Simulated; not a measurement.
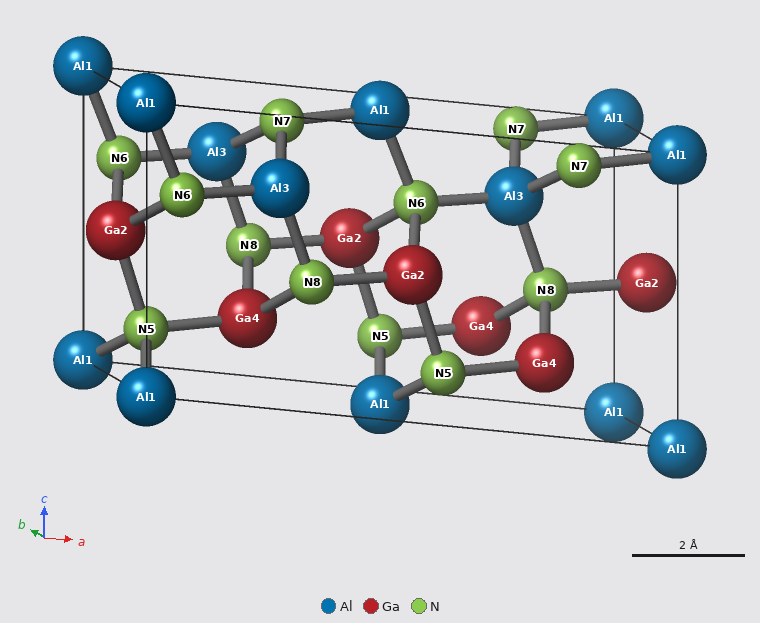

The structure (ball-and-stick view of the cell 2 times as large as that of the calculation, set on its symmetry axes, seen slightly off an axis; atoms are numbered from 1 in the order of the input). An atom can appear more than once, as a periodic image.

# Single-point calculation, with input and output: AlGaN$_{2}$

System: AlGaN$_{2}$ (Cm, 8 atoms in the cell).
Method: DFT, r2SCAN, plane waves, PAW.

The structure was built on a prototype by a generator; it need not be a known phase. The run did not end well. The geometry comes from this level: r2SCAN. Figures and captions count atoms from 1; the log counts them from 0 in places.

**The input**
```yaml
crystal:
  lattice:
    - [5.199644052, -1.5684321322, -0.0034995058]
    - [5.199644052, 1.5684321322, -0.0034995058]
    - [-0.9489890827, 0.0, 5.3419598981]
  atoms:
    - { symbol: Al, position: [-0.0009979837, -0.0009979837, -0.0013813991] }
    - { symbol: Ga, position: [0.5010428757, 0.5010428757, 0.5022465721] }
    - { symbol: Al, position: [0.2509935889, 0.2509935889, 0.7521722886] }
    - { symbol: Ga, position: [0.7490236524, 0.7490236524, 0.2471596146] }
    - { symbol: "N", position: [0.5581911267, 0.5581911267, 0.1786520635] }
    - { symbol: "N", position: [0.0667364019, 0.0667364019, 0.6973678175] }
    - { symbol: "N", position: [0.8142859184, 0.8142859184, 0.9299186371] }
    - { symbol: "N", position: [0.3107244197, 0.3107244197, 0.4438644057] }
kpoints:
  mp_grid: { grid: [8, 8, 4] }
hamiltonian:
  xc: r2scan
scf:
  occupations: { method: fixed }
dielectric: {}
```

Hardware: 4 threads of Arm Neoverse V1, 24 GiB of memory available, shared host.

Launched with:
```bash
dft run input.yaml --threads 4 --pin off --max-ram 6451MiB --backend cpu --events-out ev --progress --plain --runs-dir out
```

**What the program printed**
```
Engine: dft, aarch64-unknown-linux-gnu
Pseudopotentials: kind: paw
Pseudopotential: Al, paw, valence charge 3, recommended cutoff 500 eV (meta_gga), Al.paw
Pseudopotential: Ga, paw, valence charge 13, recommended cutoff 500 eV (meta_gga), Ga.paw
Pseudopotential: N, paw, valence charge 5, recommended cutoff 500 eV (meta_gga), N.paw
Functional definition: r2SCAN
  parameter k0 = 0.174
  parameter k1 = 0.065
  parameter a1 = 4.9479
  exchange = r2scan_x(k0 = k0, k1 = k1, a1 = a1)
  correlation = r2scan_c
Crystal: 8 atoms, lattice volume = 87.120 Å³
Basis set: ecut = 500 eV, 2213 PW (Γ), exchange–correlation on 160×160×160 points (64 copies of the dense FFT grid, shifted against one another)
Bands: 34, of which v1, the nominal top of the filled ones, is band 26 counted from 1 (25 counted from 0)
Symmetry: 2 space group operations
k-points: 132 of 256 (irreducible under 1 space group operation, time reversal used)
Non-local potential: Al, projectors of the file, l = 0: 2, l = 1: 2, l = 2: 1
Non-local potential: Ga, projectors of the file, l = 0: 2, l = 1: 2, l = 2: 3, l = 3: 1
Non-local potential: N, projectors of the file, l = 0: 2, l = 1: 2, l = 2: 1
PAW form: soft (Blöchl's): semilocal exchange-correlation on the pseudo side does not see the compensation charge
PAW frozen core: Al, regenerated for the run's functional (the file was generated under x = pbe(κ = 0.804, μ = 0.2195149727645171), c = pbe(β = 0.06672455060314922))
PAW frozen core: Ga, regenerated for the run's functional (the file was generated under x = pbe(κ = 0.804, μ = 0.2195149727645171), c = pbe(β = 0.06672455060314922))
PAW frozen core: N, regenerated for the run's functional (the file was generated under x = pbe(κ = 0.804, μ = 0.2195149727645171), c = pbe(β = 0.06672455060314922))
PAW one-centre angular grid: Al, 302 points (default); XC on 160 Gauss nodes
PAW one-centre angular grid: Ga, 590 points (default); XC on 160 Gauss nodes
PAW one-centre angular grid: N, 302 points (default); XC on 160 Gauss nodes
Initial density: superposition of atomic densities (neutral atoms: chi_scale 0, normalization atom), corrected by the library's trained network
Initial wavefunctions: pseudopotential atomic-orbital guess
Functional: x = r2scan, c = r2scan; τ floored in thin density (d = 2e-4 eV/Å³)
SCF iter   1: F=—  HF=-10209.417287 eV  |F-HF|=—  |Δ(HF+E_count)|=         —  Δρ=9.80e-3  dr2=4.97e-2  dr2_τ=5.00e-1  ethr=1.77e-3  ⟨swp⟩=4.5  Hψ=16358  notcnv=0  defer=726
preconditioner: auto → Resta (q_TF=auto, 2.503 Å⁻¹)  ε∞=3.9  [insulator: Δε(μ)=3.311 eV  Ē_g=16.762 eV  n_scr=26 (ndim 8)  ℏωp=28.7 eV  f_vac=0.000  ε∞_Penn≈3.9]
SCF iter   2: F=—  HF=-10209.621921 eV  |F-HF|=—  |Δ(HF+E_count)|=   2.05e-1  Δρ=5.33e-3  dr2=1.87e-2  dr2_τ=3.74e-4  ethr=9.56e-5  ⟨swp⟩=3.0  Hψ=9541  notcnv=0  defer=792
SCF iter   3: F=—  HF=-10209.619796 eV  |F-HF|=—  |Δ(HF+E_count)|=   2.12e-3  Δρ=3.08e-3  dr2=4.11e-3  dr2_τ=2.44e-4  ethr=3.61e-5  ⟨swp⟩=2.8  Hψ=7340  notcnv=0  defer=792
SCF iter   4: F=—  HF=-10209.619464 eV  |F-HF|=—  |Δ(HF+E_count)|=   3.32e-4  Δρ=3.47e-4  dr2=1.07e-4  dr2_τ=4.49e-5  ethr=7.91e-6  ⟨swp⟩=3.0  Hψ=7797  notcnv=0  defer=792
SCF iter   5: F=—  HF=-10209.619475 eV  |F-HF|=—  |Δ(HF+E_count)|=   1.12e-5  Δρ=1.51e-4  dr2=1.14e-5  dr2_τ=1.56e-6  ethr=2.05e-7  ⟨swp⟩=2.0  Hψ=7440  notcnv=0  defer=630
SCF iter   6: F=—  HF=-10209.619480 eV  |F-HF|=—  |Δ(HF+E_count)|=   5.11e-6  Δρ=6.01e-5  dr2=3.43e-6  dr2_τ=4.52e-7  ethr=2.20e-8  ⟨swp⟩=2.0  Hψ=6947  notcnv=0  defer=448
SCF iter   7: F=—  HF=-10209.619479 eV  |F-HF|=—  |Δ(HF+E_count)|=   1.33e-6  Δρ=1.55e-5  dr2=2.49e-7  dr2_τ=2.12e-8  ethr=6.59e-9  ⟨swp⟩=2.0  Hψ=6458  notcnv=0  defer=407
SCF iter   8: F=—  HF=-10209.619479 eV  |F-HF|=—  |Δ(HF+E_count)|=  1.62e-10  Δρ=6.28e-6  dr2=3.72e-8  dr2_τ=2.22e-9  ethr=4.80e-10  ⟨swp⟩=2.0  Hψ=7299  notcnv=0  defer=407
SCF iter   9: F=—  HF=-10209.619479 eV  |F-HF|=—  |Δ(HF+E_count)|=   4.00e-9  Δρ=1.14e-6  dr2=1.20e-9  dr2_τ=7.89e-11  ethr=7.16e-11  ⟨swp⟩=2.0  Hψ=6140  notcnv=0  defer=407
SCF iter  10: F=—  HF=-10209.619479 eV  |F-HF|=—  |Δ(HF+E_count)|=  3.04e-10  Δρ=7.20e-7  dr2=4.25e-10  dr2_τ=5.91e-11  ethr=2.31e-12  ⟨swp⟩=2.0  Hψ=7511  notcnv=0  defer=407
SCF iter  11: F=-10209.619479 eV  HF=-10209.619479 eV  |F-HF|=0.00e0  |Δ(HF+E_count)|=  1.49e-10  Δρ=1.21e-7  dr2=6.54e-12  dr2_τ=3.73e-13  ethr=1.00e-12  ⟨swp⟩=10.0  Hψ=19358  notcnv=0
SCF 1 converged in 11 iterations: F = -10209.619479 eV  dr2 = 6.54e-12
  greatest PAW one-centre occupation: 0.995 electrons in one spin orbital (limit 2), on the Ga atom at site 1 (counted from 0), in its partial waves of l = 2
NSCF: frozen V_eff on 3 k-points
DFPT response loops at Γ: preconditioner auto → Resta (q_TF=auto, 2.503 Å⁻¹)  ε∞=4.2 (no band partly filled); β = 1.00, the filter's whole step (`scf.mixing.beta` (0.50) is not read by the response loops at its default; to damp them type it under 1.00, their step now; it binds the ground state too); Broyden in place of MSR1
── the response to a field inside a basis, on 8×8×4 k-points: an SCF that follows is theirs, and a resumed run solves both again ──
Bands: 27, of which v1, the nominal top of the filled ones, is band 26 counted from 1 (25 counted from 0)
k-points: 72 of 256 (time reversal used)
Initial density: handed on by an earlier stage of this run
Initial wavefunctions: pseudopotential atomic-orbital guess (no wavefunctions were taken with the density)
Eigensolver: Dense (72 Hₖ)
SCF iter   1: F=—  HF=-10209.529362 eV  |F-HF|=—  |Δ(HF+E_count)|=         —  Δρ=3.20e-4  dr2=2.15e-5  dr2_τ=1.63e-5  ethr=1.00e-1
preconditioner: auto → Resta (q_TF=auto, 2.503 Å⁻¹)  ε∞=5.3  [insulator: Δε(μ)=3.695 eV  Ē_g=13.905 eV  n_scr=26 (ndim 8)  ℏωp=28.7 eV  f_vac=0.000  ε∞_Penn≈5.3]
SCF iter   2: F=—  HF=-10209.529403 eV  |F-HF|=—  |Δ(HF+E_count)|=   4.02e-5  Δρ=1.73e-4  dr2=5.81e-6  dr2_τ=1.95e-6  ethr=4.14e-8
SCF iter   3: F=—  HF=-10209.529415 eV  |F-HF|=—  |Δ(HF+E_count)|=   1.19e-5  Δρ=7.10e-5  dr2=1.24e-6  dr2_τ=2.93e-7  ethr=1.12e-8
SCF iter   4: F=-10209.529416 eV  HF=-10209.529416 eV  |F-HF|=1.94e-8  |Δ(HF+E_count)|=   1.82e-6  Δρ=7.92e-6  dr2=3.70e-8  dr2_τ=3.19e-9  ethr=2.39e-9
SCF 1 converged in 4 iterations: F = -10209.529416 eV  dr2 = 3.70e-8
  greatest PAW one-centre occupation: 0.995 electrons in one spin orbital (limit 2), on the Ga atom at site 3 (counted from 0), in its partial waves of l = 2
DFPT response loops at Γ: preconditioner auto → Resta (q_TF=auto, 2.503 Å⁻¹)  ε∞=4.0 (no band partly filled); β = 1.00, the filter's whole step (`scf.mixing.beta` (0.50) is not read by the response loops at its default; to damp them type it under 1.00, their step now; it binds the ground state too); Broyden in place of MSR1
Step cancelled. What follows is not a result of the run: it is the report of the run's own solve, on kpoints, which converged after 11 SCF iterations.
Free energy (F): -10209.619479 eV
Harris-Foulkes:  -10209.619479 eV  (|F-HF|=0.00e0)
Internal energy: -10209.619479 eV  (E = F + TS)
E sigma→0 (E₀):  -10209.619479 eV
Fermi energy:    8.187189 eV
--- Per-component energies (eV) ---
  E_band       = -24.476713
  E_kinetic    = 815.102281
  E_local      = -5020.064926  (includes V_loc(G=0)·N_el)
  E_nonlocal   = 1061.412966
  E_hartree    = 2283.781698
  E_xc         = -441.204799
  E_vxc        = -525.523675  (∫ρ·V_xc dr)
  E_paw        = -5479.410415  (= ΣΔE_a)
  E_vpaw       = -951.458158  (= ΣTr[D̂ρ^β])
  E_aug_tail   = -0.000030  (compensation charges beyond the density's cutoff)
  E_vtau       = 28.491308  (kinetic-family band-sum trace: ∫τ·v_τ [+ j·A + Jᵃ·Aᵃ] dr)
  E_ewald      = -3427.691639
  E_core_change = -1.544614  (= ΣΔE_core)
  E_smearing   = -0.000000  (= −TS)
  E_closure    = 0.000000  (closes the sum)
  Σ components = -10209.619479   (vs F -10209.619479, Δ=0.00e0)
--- Band table (eV; the first three rows and the last of 132) ---
  k-point 0: bands = ["-8.1303", "-7.0044", "-6.6787", "-6.4486", "-5.2967", "-5.2732", "-5.1864", "-5.1136", "-5.0955", "-5.0431", "-5.0244", "-4.6981", "-4.2616", "-4.0167", "1.5113", "2.7013", "2.7790", "5.3431", "5.3787", "6.4768", "6.4857", "7.4047", "7.4438", "8.0815", "8.1316", "8.1872", "11.5436", "14.3595", "14.4978", "14.7058", "17.8351", "17.9126", "18.3559", "19.4027"]
  k-point 1: bands = ["-7.9520", "-7.0914", "-6.7393", "-6.4534", "-5.2976", "-5.2750", "-5.1853", "-5.1178", "-5.0982", "-5.0432", "-5.0242", "-4.9288", "-4.3129", "-3.9348", "1.7923", "2.9596", "3.5552", "4.1719", "6.4462", "6.5090", "6.6130", "6.7212", "7.0803", "7.2926", "7.9708", "7.9719", "12.5149", "14.5491", "14.6953", "15.4283", "16.9580", "17.9733", "18.1760", "19.1907"]
  k-point 2: bands = ["-7.5533", "-7.4453", "-6.7643", "-6.4591", "-5.2988", "-5.2767", "-5.1843", "-5.1308", "-5.1213", "-5.0829", "-5.0433", "-5.0240", "-4.2792", "-3.9693", "2.3813", "2.7575", "4.5837", "4.6703", "5.0881", "5.6753", "6.7108", "6.8282", "7.2133", "7.2459", "7.6457", "7.6622", "13.8144", "14.2110", "15.2008", "15.4652", "16.8081", "17.7559", "18.5212", "18.8544"]
  k-point 131: bands = ["-7.3111", "-7.0953", "-7.0221", "-6.6083", "-5.2653", "-5.1959", "-5.1951", "-5.1590", "-5.0628", "-5.0029", "-4.9682", "-4.9380", "-4.7829", "-4.5521", "3.2555", "3.3851", "4.2138", "4.2634", "6.2024", "6.3149", "6.3547", "6.5251", "6.6741", "6.8023", "7.5382", "7.9437", "13.9501", "14.1087", "14.5459", "15.2267", "16.9309", "17.7666", "18.2307", "18.4700"]
End of that report.
Error: SIGTERM received: cancelled by the caller after 0 completed visits to k-points in the stopped stage of the field's basis
```

**Outcome**

- outcome: stopped at the time limit
- space group (tolerance 0.01 Å): Cm (8)
- wall time: 4.4 min (CPU time 17 min)
- peak memory: 3 GiB

**Diagnosis**

The run was cut off by its time limit, so the output is incomplete.
